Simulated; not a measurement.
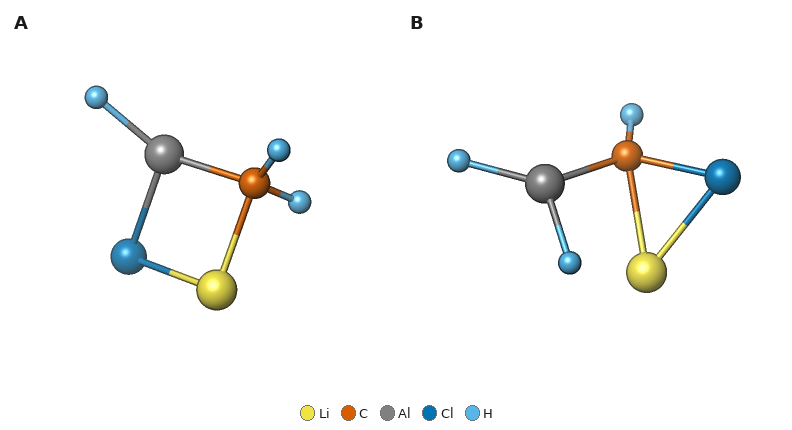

2 stationary structures of one formula. Geometries: PBE0-D4/def2-TZVP. Electronic energies: B3LYP-D4/def2-TZVPP, without zero-point energy. No frequency run is at hand to confirm each as a minimum. Each is one conformer, not always the lowest.

Question: Which structure is the most stable?

Answer: A is lowest (C1); B lies 229.3 kJ/mol above it (C1).

Give E(B) − E(A) in kJ/mol at these levels too: PBE-D4/def2-TZVPP; B3LYP-D4/def2-TZVPP; r2SCAN-D4/def2-TZVPP; PBE0-D4/def2-TZVP; RHF-CCSD(T) (frozen core)/def2-TZVPP; PBE0-D4/def2-TZVPP; ωB97M-V/def2-TZVPP.

| level | E(B) − E(A) (kJ/mol) |
| --- | --- |
| PBE-D4/def2-TZVPP | +220.8 |
| B3LYP-D4/def2-TZVPP | +229.3 |
| r2SCAN-D4/def2-TZVPP | +232.6 |
| PBE0-D4/def2-TZVP | +228.7 |
| RHF-CCSD(T) (frozen core)/def2-TZVPP | +233.3 |
| PBE0-D4/def2-TZVPP | +229.3 |
| ωB97M-V/def2-TZVPP | +234.5 |

Timing: 14 timed runs behind this (inputs of 7 atoms) took 2 to 29 s of wall time each (median 4.4 s), on 2 threads of Arm Neoverse V2. The hosts were shared with other jobs. The program was a development build.
